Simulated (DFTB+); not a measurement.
**C$_{2}$H$_{4}$SeSi: geometry relaxation (part 2 of 3)**

C$_{2}$H$_{4}$SeSi, SMILES C=C1[SiH2][Se]1; GFN1-xTB, R-SCC, dispersion built in (DFTB+ 25.1). The geometry comes from this level: GFN2-xTB.

Geometry of the input (Å):
```
C  -0.5838  1.4840  -0.2022
C  -0.1684  0.2379  -0.2605
Si 0.5984  -1.2614  0.4875
Se -0.1608  -1.1007  -1.6828
H  -1.0318  1.9861  -1.0457
H  -0.4890  2.0567  0.7079
H  2.0422  -1.3080  0.6333
H  -0.2067  -2.0945  1.3626
```

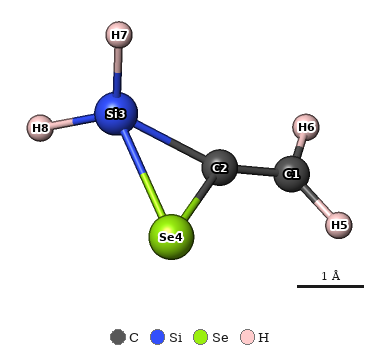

**Figure 1.** The structure as given in the input (ball-and-stick view, seen at a tilt; atoms are numbered from 1 in the order of the input).

Output, continued:
```
total energy  -1.1554705E+01 H       energy change -4.0912017E-05 H
gradient norm  3.7532987E-03 H/a0    max. gradient  1.6964097E-03 H/a0
step length    1.7968847E-02 a0      max. step      8.4759436E-03 a0

--------------------------------------------------------------------------------

***  Geometry step: 11

 iSCC Total electronic   Diff electronic      SCC error
    1   -0.11691874E+02    0.00000000E+00    0.19842206E-02
    2   -0.11691875E+02   -0.46174844E-03    0.95647877E-03
    3   -0.11691875E+02   -0.89578829E-06    0.47167115E-03
    4   -0.11691875E+02   -0.52491096E-07    0.20472885E-03
    5   -0.11691875E+02   -0.19885427E-09    0.11761465E-04
    6   -0.11691875E+02   -0.24659794E-08    0.93326050E-05
    7   -0.11691875E+02   -0.39571901E-10    0.10023927E-05
    8   -0.11691875E+02   -0.37516656E-11    0.39797552E-06
    9   -0.11691875E+02   -0.58619776E-13    0.84090316E-07
   10   -0.11691875E+02   -0.21316282E-13    0.10243971E-07
   11   -0.11691875E+02    0.00000000E+00    0.75221873E-09

Total Energy:                      -11.5547258407 H         -314.4201 eV
Extrapolated to 0K:                -11.5547258407 H         -314.4201 eV
Total Mermin free energy:          -11.5547258407 H         -314.4201 eV
Force related energy:              -11.5547258407 H         -314.4201 eV

total energy  -1.1554726E+01 H       energy change -2.1155206E-05 H
gradient norm  3.5430028E-03 H/a0    max. gradient  1.8783320E-03 H/a0
step length    1.0420976E-02 a0      max. step      5.8743860E-03 a0

--------------------------------------------------------------------------------

***  Geometry step: 12

 iSCC Total electronic   Diff electronic      SCC error
    1   -0.11692284E+02    0.00000000E+00    0.19961657E-02
    2   -0.11692285E+02   -0.40923706E-03    0.85089555E-03
    3   -0.11692286E+02   -0.10134567E-05    0.33435082E-03
    4   -0.11692286E+02   -0.92215148E-07    0.17476124E-03
    5   -0.11692286E+02   -0.43077204E-08    0.23599339E-04
    6   -0.11692286E+02   -0.10045689E-08    0.13968135E-04
    7   -0.11692286E+02   -0.10822099E-09    0.17475868E-05
    8   -0.11692286E+02   -0.11564083E-10    0.35472487E-06
    9   -0.11692286E+02   -0.35527137E-12    0.15065268E-06
   10   -0.11692286E+02   -0.14210855E-13    0.11901676E-07
   11   -0.11692286E+02   -0.53290705E-14    0.76671469E-09

Total Energy:                      -11.5547528109 H         -314.4208 eV
Extrapolated to 0K:                -11.5547528109 H         -314.4208 eV
Total Mermin free energy:          -11.5547528109 H         -314.4208 eV
Force related energy:              -11.5547528109 H         -314.4208 eV

total energy  -1.1554753E+01 H       energy change -2.6970186E-05 H
gradient norm  4.1574475E-03 H/a0    max. gradient  2.2633615E-03 H/a0
step length    1.5395497E-02 a0      max. step      8.9031188E-03 a0

--------------------------------------------------------------------------------

***  Geometry step: 13

 iSCC Total electronic   Diff electronic      SCC error
    1   -0.11692552E+02    0.00000000E+00    0.18470786E-02
    2   -0.11692553E+02   -0.26635774E-03    0.59347537E-03
    3   -0.11692553E+02   -0.11106500E-05    0.25779172E-03
    4   -0.11692553E+02   -0.13712060E-06    0.18112085E-03
    5   -0.11692553E+02   -0.90799315E-08    0.53092215E-04
    6   -0.11692553E+02   -0.67534245E-09    0.20435939E-04
    7   -0.11692553E+02   -0.39564796E-10    0.15631057E-05
    8   -0.11692553E+02   -0.90647490E-11    0.24044855E-06
    9   -0.11692553E+02   -0.52935434E-12    0.15934032E-06
   10   -0.11692553E+02   -0.35527137E-14    0.75456523E-08

Total Energy:                      -11.5547904680 H         -314.4218 eV
Extrapolated to 0K:                -11.5547904680 H         -314.4218 eV
Total Mermin free energy:          -11.5547904680 H         -314.4218 eV
Force related energy:              -11.5547904680 H         -314.4218 eV

total energy  -1.1554790E+01 H       energy change -3.7657040E-05 H
gradient norm  4.8351165E-03 H/a0    max. gradient  2.4892290E-03 H/a0
step length    2.5956021E-02 a0      max. step      1.4693956E-02 a0

--------------------------------------------------------------------------------

***  Geometry step: 14

 iSCC Total electronic   Diff electronic      SCC error
    1   -0.11692495E+02    0.00000000E+00    0.68091676E-03
    2   -0.11692496E+02    0.57736566E-04    0.32501275E-03
    3   -0.11692496E+02   -0.39773301E-06    0.30763961E-03
    4   -0.11692496E+02   -0.63451337E-07    0.57123480E-04
    5   -0.11692496E+02   -0.53081060E-08    0.22651751E-04
    6   -0.11692496E+02   -0.22932944E-09    0.38465036E-05
    7   -0.11692496E+02   -0.43252513E-10    0.13358814E-05
    8   -0.11692496E+02   -0.17763568E-11    0.25609098E-06
    9   -0.11692496E+02   -0.17941204E-12    0.22587723E-06
   10   -0.11692496E+02   -0.88817842E-14    0.94212602E-08

Total Energy:                      -11.5548299347 H         -314.4229 eV
Extrapolated to 0K:                -11.5548299347 H         -314.4229 eV
Total Mermin free energy:          -11.5548299347 H         -314.4229 eV
Force related energy:              -11.5548299347 H         -314.4229 eV

total energy  -1.1554830E+01 H       energy change -3.9466745E-05 H
gradient norm  4.5324934E-03 H/a0    max. gradient  2.3859971E-03 H/a0
step length    3.3033375E-02 a0      max. step      1.7807282E-02 a0

--------------------------------------------------------------------------------

***  Geometry step: 15

 iSCC Total electronic   Diff electronic      SCC error
    1   -0.11692213E+02    0.00000000E+00    0.16515547E-02
    2   -0.11692213E+02    0.28325480E-03    0.65532994E-03
    3   -0.11692213E+02   -0.39297380E-06    0.44386271E-03
    4   -0.11692213E+02   -0.61654237E-08    0.92406450E-04
    5   -0.11692213E+02    0.10736976E-08    0.35871872E-04
    6   -0.11692213E+02   -0.16377300E-08    0.22213597E-05
    7   -0.11692213E+02   -0.16939339E-10    0.81186183E-06
    8   -0.11692213E+02   -0.97521990E-12    0.20608503E-06
    9   -0.11692213E+02   -0.11368684E-12    0.67966302E-07
   10   -0.11692213E+02   -0.53290705E-14    0.38225965E-08

Total Energy:                      -11.5548583974 H         -314.4237 eV
Extrapolated to 0K:                -11.5548583974 H         -314.4237 eV
Total Mermin free energy:          -11.5548583974 H         -314.4237 eV
Force related energy:              -11.5548583974 H         -314.4237 eV

total energy  -1.1554858E+01 H       energy change -2.8462696E-05 H
gradient norm  3.4863722E-03 H/a0    max. gradient  1.6417578E-03 H/a0
step length    2.6679129E-02 a0      max. step      1.2882127E-02 a0

--------------------------------------------------------------------------------

***  Geometry step: 16

 iSCC Total electronic   Diff electronic      SCC error
    1   -0.11691990E+02    0.00000000E+00    0.23365075E-02
    2   -0.11691991E+02    0.22293500E-03    0.85860207E-03
    3   -0.11691991E+02   -0.12477898E-05    0.50431753E-03
    4   -0.11691991E+02   -0.84981099E-07    0.24656260E-03
    5   -0.11691991E+02   -0.15863932E-09    0.50692663E-04
    6   -0.11691991E+02   -0.46347406E-08    0.20341772E-04
    7   -0.11691991E+02   -0.14343726E-09    0.21667699E-05
    8   -0.11691991E+02   -0.13379520E-10    0.67044320E-06
    9   -0.11691991E+02   -0.73008266E-12    0.24970346E-06
   10   -0.11691991E+02   -0.87041485E-13    0.10674527E-07
   11   -0.11691991E+02   -0.71054274E-14    0.17494273E-09

Total Energy:                      -11.5548763155 H         -314.4242 eV
Extrapolated to 0K:                -11.5548763155 H         -314.4242 eV
Total Mermin free energy:          -11.5548763155 H         -314.4242 eV
Force related energy:              -11.5548763155 H         -314.4242 eV

total energy  -1.1554876E+01 H       energy change -1.7918071E-05 H
gradient norm  2.8202231E-03 H/a0    max. gradient  1.0340829E-03 H/a0
step length    1.5955323E-02 a0      max. step      8.3778930E-03 a0

--------------------------------------------------------------------------------

***  Geometry step: 17

 iSCC Total electronic   Diff electronic      SCC error
    1   -0.11691932E+02    0.00000000E+00    0.22927720E-02
    2   -0.11691933E+02    0.59768288E-04    0.85468598E-03
    3   -0.11691933E+02   -0.14215402E-05    0.53653990E-03
    4   -0.11691933E+02   -0.12282769E-06    0.27132160E-03
    5   -0.11691933E+02   -0.49110227E-08    0.66625108E-04
    6   -0.11691933E+02   -0.35975081E-08    0.23967892E-04
    7   -0.11691933E+02   -0.11642420E-09    0.24388357E-05
    8   -0.11691933E+02   -0.21227464E-10    0.85936045E-06
    9   -0.11691933E+02   -0.48849813E-12    0.18767457E-06
   10   -0.11691933E+02   -0.97699626E-13    0.10490080E-07
   11   -0.11691933E+02   -0.88817842E-14    0.42046899E-09

Total Energy:                      -11.5548892279 H         -314.4245 eV
Extrapolated to 0K:                -11.5548892279 H         -314.4245 eV
Total Mermin free energy:          -11.5548892279 H         -314.4245 eV
Force related energy:              -11.5548892279 H         -314.4245 eV

total energy  -1.1554889E+01 H       energy change -1.2912396E-05 H
gradient norm  2.6419493E-03 H/a0    max. gradient  1.0715619E-03 H/a0
step length    1.1071443E-02 a0      max. step      6.2852260E-03 a0

--------------------------------------------------------------------------------

***  Geometry step: 18

 iSCC Total electronic   Diff electronic      SCC error
    1   -0.11691998E+02    0.00000000E+00    0.20299787E-02
    2   -0.11691999E+02   -0.64300192E-04    0.83764554E-03
    3   -0.11691999E+02   -0.11533942E-05    0.57071849E-03
    4   -0.11691999E+02   -0.11267298E-06    0.26513904E-03
    5   -0.11691999E+02   -0.45576076E-08    0.69593120E-04
    6   -0.11691999E+02   -0.38645229E-08    0.23570110E-04
    7   -0.11691999E+02   -0.83179685E-10    0.25417892E-05
    8   -0.11691999E+02   -0.27728930E-10    0.89578346E-06
    9   -0.11691999E+02   -0.36948222E-12    0.51344466E-07
   10   -0.11691999E+02   -0.11013412E-12    0.71626109E-08

Total Energy:                      -11.5549011200 H         -314.4249 eV
Extrapolated to 0K:                -11.5549011200 H         -314.4249 eV
Total Mermin free energy:          -11.5549011200 H         -314.4249 eV
Force related energy:              -11.5549011200 H         -314.4249 eV

total energy  -1.1554901E+01 H       energy change -1.1892121E-05 H
gradient norm  2.5757105E-03 H/a0    max. gradient  1.0844544E-03 H/a0
step length    1.1746901E-02 a0      max. step      5.8372410E-03 a0

--------------------------------------------------------------------------------

***  Geometry step: 19

 iSCC Total electronic   Diff electronic      SCC error
    1   -0.11692113E+02    0.00000000E+00    0.15359145E-02
    2   -0.11692113E+02   -0.11371889E-03    0.77545622E-03
    3   -0.11692113E+02   -0.60389264E-06    0.54882701E-03
    4   -0.11692113E+02   -0.65627590E-07    0.24830852E-03
    5   -0.11692113E+02   -0.71011819E-09    0.60728736E-04
    6   -0.11692113E+02   -0.39476742E-08    0.18814405E-04
    7   -0.11692113E+02   -0.62001959E-10    0.24870421E-05
    8   -0.11692113E+02   -0.22449598E-10    0.58476937E-06
    9   -0.11692113E+02   -0.50270899E-12    0.14364418E-06
   10   -0.11692113E+02   -0.47961635E-13    0.14486101E-08

Total Energy:                      -11.5549132744 H         -314.4252 eV
Extrapolated to 0K:                -11.5549132744 H         -314.4252 eV
Total Mermin free energy:          -11.5549132744 H         -314.4252 eV
Force related energy:              -11.5549132744 H         -314.4252 eV

total energy  -1.1554913E+01 H       energy change -1.2154434E-05 H
gradient norm  2.6178442E-03 H/a0    max. gradient  1.2954621E-03 H/a0
step length    1.4626755E-02 a0      max. step      5.9941019E-03 a0

--------------------------------------------------------------------------------

***  Geometry step: 20

 iSCC Total electronic   Diff electronic      SCC error
    1   -0.11692158E+02    0.00000000E+00    0.10400611E-02
    2   -0.11692159E+02   -0.45180725E-04    0.70577225E-03
    3   -0.11692159E+02   -0.15165330E-06    0.41598175E-03
    4   -0.11692159E+02   -0.17086451E-07    0.13626711E-03
    5   -0.11692159E+02    0.46798654E-09    0.41998811E-04
    6   -0.11692159E+02   -0.19646968E-08    0.99642013E-05
    7   -0.11692159E+02   -0.41076476E-10    0.20339102E-05
    8   -0.11692159E+02   -0.76099127E-11    0.32765540E-06
    9   -0.11692159E+02   -0.57731597E-12    0.16573353E-06
   10   -0.11692159E+02   -0.88817842E-14    0.52094125E-08

Total Energy:                      -11.5549265818 H         -314.4256 eV
Extrapolated to 0K:                -11.5549265818 H         -314.4256 eV
Total Mermin free energy:          -11.5549265818 H         -314.4256 eV
Force related energy:              -11.5549265818 H         -314.4256 eV

total energy  -1.1554927E+01 H       energy change -1.3307403E-05 H
gradient norm  2.7571148E-03 H/a0    max. gradient  1.3413353E-03 H/a0
step length    1.8666576E-02 a0      max. step      8.8915632E-03 a0

--------------------------------------------------------------------------------

***  Geometry step: 21

 iSCC Total electronic   Diff electronic      SCC error
    1   -0.11692045E+02    0.00000000E+00    0.73829084E-03
    2   -0.11692045E+02    0.11321065E-03    0.48376220E-03
    3   -0.11692045E+02   -0.25475330E-07    0.17483509E-03
    4   -0.11692045E+02   -0.48158686E-08    0.40601934E-04
    5   -0.11692045E+02   -0.10816237E-08    0.20016333E-04
    6   -0.11692045E+02   -0.16548007E-09    0.46928782E-05
    7   -0.11692045E+02   -0.25323743E-10    0.15791217E-06
    8   -0.11692045E+02   -0.11635137E-11    0.87910104E-07
    9   -0.11692045E+02   -0.10658141E-13    0.37977920E-07
   10   -0.11692045E+02   -0.35527137E-14    0.81632612E-08

Total Energy:                      -11.5549402492 H         -314.4259 eV
Extrapolated to 0K:                -11.5549402492 H         -314.4259 eV
Total Mermin free energy:          -11.5549402492 H         -314.4259 eV
Force related energy:              -11.5549402492 H         -314.4259 eV

total energy  -1.1554940E+01 H       energy change -1.3667331E-05 H
gradient norm  2.5561803E-03 H/a0    max. gradient  1.4136941E-03 H/a0
step length    2.1845745E-02 a0      max. step      1.1675339E-02 a0

--------------------------------------------------------------------------------

***  Geometry step: 22

 iSCC Total electronic   Diff electronic      SCC error
    1   -0.11691794E+02    0.00000000E+00    0.47169288E-03
    2   -0.11691794E+02    0.25171414E-03    0.28375143E-03
    3   -0.11691794E+02   -0.16689820E-06    0.24189845E-03
    4   -0.11691794E+02   -0.26206440E-07    0.83446832E-04
    5   -0.11691794E+02   -0.42859298E-08    0.37627873E-04
    6   -0.11691794E+02   -0.52580162E-12    0.66652049E-05
    7   -0.11691794E+02   -0.30659919E-10    0.93813119E-06
    8   -0.11691794E+02   -0.93312025E-11    0.24255810E-06
    9   -0.11691794E+02   -0.18829382E-12    0.12883965E-06
   10   -0.11691794E+02   -0.17763568E-14    0.87383896E-08

Total Energy:                      -11.5549491537 H         -314.4262 eV
Extrapolated to 0K:                -11.5549491537 H         -314.4262 eV
Total Mermin free energy:          -11.5549491537 H         -314.4262 eV
Force related energy:              -11.5549491537 H         -314.4262 eV

total energy  -1.1554949E+01 H       energy change -8.9045130E-06 H
gradient norm  1.6257141E-03 H/a0    max. gradient  1.0020712E-03 H/a0
step length    1.5748380E-02 a0      max. step      9.3155139E-03 a0

--------------------------------------------------------------------------------

***  Geometry step: 23

 iSCC Total electronic   Diff electronic      SCC error
    1   -0.11691637E+02    0.00000000E+00    0.44336577E-03
    2   -0.11691637E+02    0.15709470E-03    0.30441031E-03
    3   -0.11691637E+02   -0.77101355E-07    0.28080088E-03
    4   -0.11691637E+02   -0.13326197E-07    0.49899123E-04
    5   -0.11691637E+02   -0.13029116E-08    0.37147503E-04
    6   -0.11691637E+02   -0.94319219E-10    0.67406186E-05
    7   -0.11691637E+02   -0.22698288E-10    0.97309749E-06
    8   -0.11691637E+02   -0.46203041E-11    0.32801921E-07
    9   -0.11691637E+02   -0.67501560E-13    0.21313218E-07
   10   -0.11691637E+02    0.53290705E-14    0.36656500E-08

Total Energy:                      -11.5549519989 H         -314.4262 eV
Extrapolated to 0K:                -11.5549519989 H         -314.4262 eV
Total Mermin free energy:          -11.5549519989 H         -314.4262 eV
Force related energy:              -11.5549519989 H         -314.4262 eV

total energy  -1.1554952E+01 H       energy change -2.8452660E-06 H
gradient norm  6.6185223E-04 H/a0    max. gradient  3.5468946E-04 H/a0
step length    4.1114057E-03 a0      max. step      2.1037941E-03 a0

--------------------------------------------------------------------------------

***  Geometry step: 24

 iSCC Total electronic   Diff electronic      SCC error
    1   -0.11691609E+02    0.00000000E+00    0.15697885E-03
    2   -0.11691609E+02    0.27721081E-04    0.12818240E-03
    3   -0.11691609E+02   -0.47176059E-08    0.11240513E-03
    4   -0.11691609E+02   -0.46442317E-09    0.30072663E-04
    5   -0.11691609E+02   -0.10305001E-09    0.13297886E-04
    6   -0.11691609E+02   -0.33098857E-10    0.12433749E-05
    7   -0.11691609E+02   -0.32915892E-11    0.21477980E-06
    8   -0.11691609E+02   -0.12256862E-12    0.55253811E-07
    9   -0.11691609E+02   -0.23092639E-13    0.21543179E-07
   10   -0.11691609E+02    0.17763568E-14    0.34609560E-09

Total Energy:                      -11.5549524602 H         -314.4263 eV
Extrapolated to 0K:                -11.5549524602 H         -314.4263 eV
Total Mermin free energy:          -11.5549524602 H         -314.4263 eV
Force related energy:              -11.5549524602 H         -314.4263 eV

total energy  -1.1554952E+01 H       energy change -4.6127544E-07 H
gradient norm  2.9572664E-04 H/a0    max. gradient  1.4395028E-04 H/a0
step length    1.2004502E-03 a0      max. step      6.4424087E-04 a0

--------------------------------------------------------------------------------

***  Geometry step: 25

 iSCC Total electronic   Diff electronic      SCC error
    1   -0.11691646E+02    0.00000000E+00    0.84241317E-04
    2   -0.11691646E+02   -0.36610759E-04    0.48512378E-04
    3   -0.11691646E+02   -0.19926016E-08    0.28407819E-04
    4   -0.11691646E+02   -0.15590196E-09    0.12163854E-04
    5   -0.11691646E+02   -0.98481223E-11    0.25719868E-05
    6   -0.11691646E+02   -0.47553073E-11    0.54042245E-06
    7   -0.11691646E+02   -0.24513724E-12    0.14584493E-06
    8   -0.11691646E+02   -0.53290705E-14    0.39441634E-08

Total Energy:                      -11.5549525710 H         -314.4263 eV
Extrapolated to 0K:                -11.5549525710 H         -314.4263 eV
Total Mermin free energy:          -11.5549525710 H         -314.4263 eV
Force related energy:              -11.5549525710 H         -314.4263 eV

total energy  -1.1554953E+01 H       energy change -1.1081684E-07 H
gradient norm  2.1267128E-04 H/a0    max. gradient  1.1566454E-04 H/a0
step length    5.0992853E-04 a0      max. step      2.5352021E-04 a0

--------------------------------------------------------------------------------

***  Geometry step: 26

 iSCC Total electronic   Diff electronic      SCC error
    1   -0.11691730E+02    0.00000000E+00    0.12276652E-03
    2   -0.11691730E+02   -0.83829975E-04    0.74461937E-04
    3   -0.11691730E+02   -0.31337155E-08    0.47020371E-04
    4   -0.11691730E+02   -0.16696866E-09    0.13144509E-04
    5   -0.11691730E+02   -0.54996008E-11    0.34340357E-05
    6   -0.11691730E+02   -0.15017321E-10    0.49249991E-06
    7   -0.11691730E+02   -0.17408297E-12    0.15205532E-06
    8   -0.11691730E+02   -0.33750780E-13    0.14825939E-07
    9   -0.11691730E+02   -0.71054274E-14    0.80449351E-08

Total Energy:                      -11.5549526589 H         -314.4263 eV
Extrapolated to 0K:                -11.5549526589 H         -314.4263 eV
Total Mermin free energy:          -11.5549526589 H         -314.4263 eV
Force related energy:              -11.5549526589 H         -314.4263 eV

total energy  -1.1554953E+01 H       energy change -8.7851436E-08 H
gradient norm  1.1450292E-04 H/a0    max. gradient  4.9448101E-05 H/a0
step length    7.5309528E-04 a0      max. step      3.6608945E-04 a0

Geometry converged

--------------------------------------------------------------------------------
--------------------------------------------------------------------------------
Pre-SCC initialisation                 +       0.06 ( 13.5%)       0.06 ( 13.8%)
SCC                                    +       0.28 ( 62.3%)       0.29 ( 62.0%)
Post-SCC processing                    +       0.11 ( 23.9%)       0.11 ( 24.0%)
--------------------------------------------------------------------------------
Missing                                +       0.00 (  0.3%)       0.00 (  0.2%)
Total                                  =       0.45 (100.0%)       0.46 (100.0%)
--------------------------------------------------------------------------------
```

Cost: the DFTB+ run behind this (8 atoms in its input) needed 0.5 s on one thread of Intel Xeon Platinum 8259CL (Skylake/Cascade Lake). Launch command: `dftb+ > output.log`. The host was shared with other jobs, which can slow a run.
